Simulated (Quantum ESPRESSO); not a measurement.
# BaBr₂: electron bands

A single layer of BaBr₂ with a hexagonal cell, 3.1 Å from its lowest to its highest nuclei, a = 4.968 Å in the plane. The bands below were computed with PBE in Quantum ESPRESSO (a plane-wave cutoff of 1034 eV). Dots are the computed points. Zero is the top of the valence band.

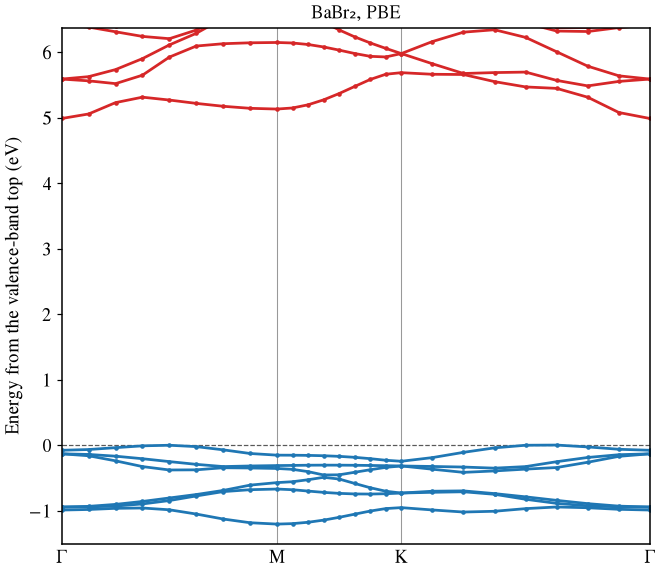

Along this path the valence-band top lies between Γ and K (about 37 % of the way from Γ) and the conduction-band bottom at Γ. The gap between them is 4.99 eV and indirect; the smallest vertical gap is 5.07 eV, at Γ. Another maximum, between Γ and M (about 50 % of the way from Γ), lies only 3 meV lower. The uppermost set of filled bands, six in number, spans 1.2 eV on these lines. PBE as a rule gives too small a gap, so the measured one is probably larger. Spin–orbit coupling isn't included.

| point | highest filled (eV) | lowest empty (eV) | difference (eV) |
| --- | --- | --- | --- |
| Γ | −0.08 | 4.99 | 5.07 |
| M | −0.15 | 5.13 | 5.29 |
| K | −0.25 | 5.69 | 5.93 |

Wall times in the study that this comes from, which may hold more runs than are used here (Quantum ESPRESSO's pw.x, PBE, BaBr2, 3 atoms, cutoff 76 Ry), all on 4 MPI ranks of Arm Neoverse V2, shared host:

| run | k-mesh | wall time |
| --- | --- | --- |
| SCF | 9×9×1 | 45 s |
| bands at fixed density | – | 32 s |

Each time is that of one step. Some steps read the files of earlier runs, which need not all be listed here.

[This study's Quantum ESPRESSO runs used version 7.5.]
